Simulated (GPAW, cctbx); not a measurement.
# AgCl: does the functional change the density? PBE, LDA and r²SCAN

AgCl (space group Fm3̄m, No. 225), with a = 5.613 Å. The same cell was run with PBE, LDA and r²SCAN in GPAW, and the bars show how far three structure factors of the conventional cell lie from those by PBE. The cell and the atoms were relaxed with PBE first. Core electrons are frozen as in free atoms, for r²SCAN as in those by PBE.

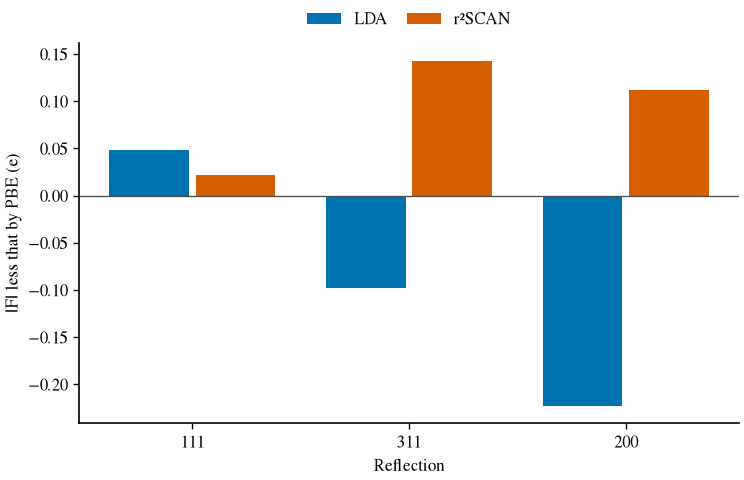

| functional | F(111) (e) | F(311) (e) | F(200) (e) |
| --- | --- | --- | --- |
| PBE | 108.937 | 92.068 | 208.613 |
| LDA | 108.985 | 91.970 | 208.390 |
| r²SCAN | 108.959 | 92.211 | 208.725 |

The largest difference is −0.223 e, by LDA on 200. For comparison, bonding itself changes |F| of 200 by 0.259 e with PBE, so the functional matters on that scale.

Unless a measurement is named, the values are calculated.

What the underlying runs cost (AgCl), all on 1 thread of Intel Xeon at 2.80GHz (Skylake/Cascade Lake), shared host:

| program | run | level | atoms | k-mesh | cutoff | runs | wall time |
| --- | --- | --- | --- | --- | --- | --- | --- |
| GPAW | SCF and density | PBE | 2 | 6×6×6 | 450 eV | 1 | 12 s |
| cctbx | structure factors | – | – | – | – | 3 | 0.44 to 1.2 s each |
| GPAW | SCF and density | LDA | 2 | 6×6×6 | 450 eV | 1 | 12 s |
| GPAW | SCF and density | r2SCAN | 2 | 6×6×6 | 450 eV | 1 | 39 s |

Each time is that of one step. Some steps read the files of earlier runs, which need not all be listed here.
